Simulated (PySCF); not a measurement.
# C$_{2}$H$_{12}$OSSi$_{4}$: what the fields show

```xyz
20

C     3.4674    0.3724   -0.9628
O     2.1467    0.2069   -0.5551
Si    1.4396   -1.1849   -0.0879
Si   -0.5607   -0.0964    0.2712
Si   -0.4174    1.9281    1.4731
Si   -2.2578   -0.1929   -1.3718
C    -3.1948   -1.1994   -0.0366
S    -1.9692   -1.4587    1.3025
H     3.6770   -0.2341   -1.8464
H     4.1559    0.0778   -0.1680
H     3.6238    1.4240   -1.2034
H     2.1822   -1.7850    1.0332
H     1.5511   -2.1951   -1.1570
H     0.1998    1.7812    2.7960
H     0.4177    2.8591    0.7087
H    -1.7092    2.5916    1.6897
H    -3.0554    0.9813   -1.7507
H    -2.1180   -1.0097   -2.5854
H    -3.5389   -2.1795   -0.3575
H    -4.0451   -0.6760    0.3956
```

Geometry: GFN2-xTB.

These are results of PySCF 2.14.0, PBE0/pcSseg-1, SCF density, gas phase, non-relativistic, not measurements.

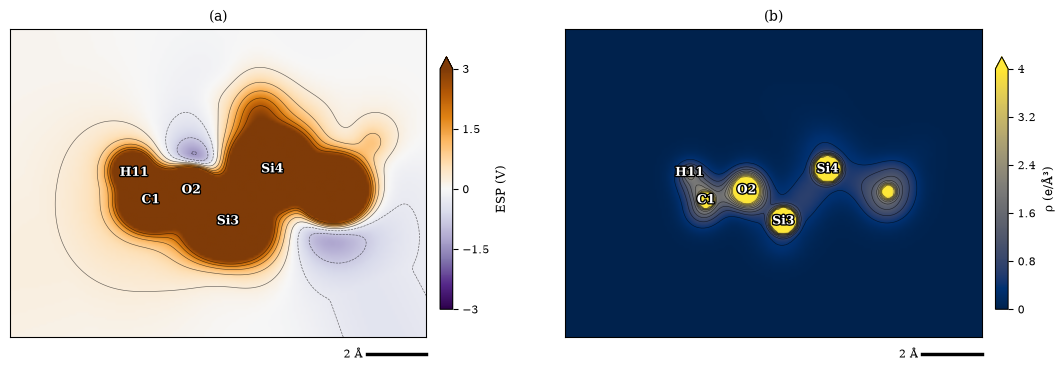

Figure 1. (a) molecular electrostatic potential; (b) electron density on the plane of atoms O2, C1 and H11.

### Read the bonding off the picture.

The plane passes through C, O, Si and H nuclei. C–O (1.39 Å): the density is about 2.1 e/Å³ at the midpoint, with its minimum of 1.8 e/Å³ about 0.5 Å from C. Si–O (1.63 Å): the density is about 1.1 e/Å³ at the midpoint. Si–Si (2.31 Å): ρ at the midpoint is about 0.67 e/Å³. C–H (1.09 Å): ρ is about 2.1 e/Å³ halfway. In this plane, outside the dense part of the molecule, the potential is most negative (−1.4 V) near O2.

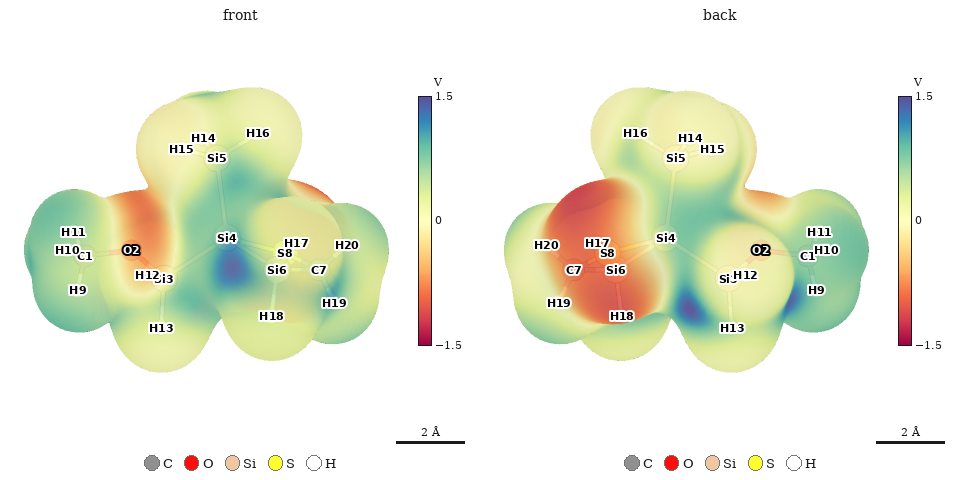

Figure 2. The electrostatic potential painted on the density surface at 0.002 e/bohr³, seen from the front and from behind; red is negative and blue positive.

### Which sites attract a positive test charge, and which a negative one?

A positive charge is drawn to the negative regions and a negative charge to the positive ones. The most negative region (about −1.2 V) lies over S8, the most positive (about +1.3 V) over Si3 and Si6.

### What dipole moment does the calculation give?

Its dipole moment is 2.52 D.

The PBE0/pcSseg-1 NMR shielding run behind this (20 atoms in its input) took 75 s (wall time) on one thread of Arm Neoverse V1, with a peak memory of 1.1 GiB. The host was shared with other jobs, which can slow a run.
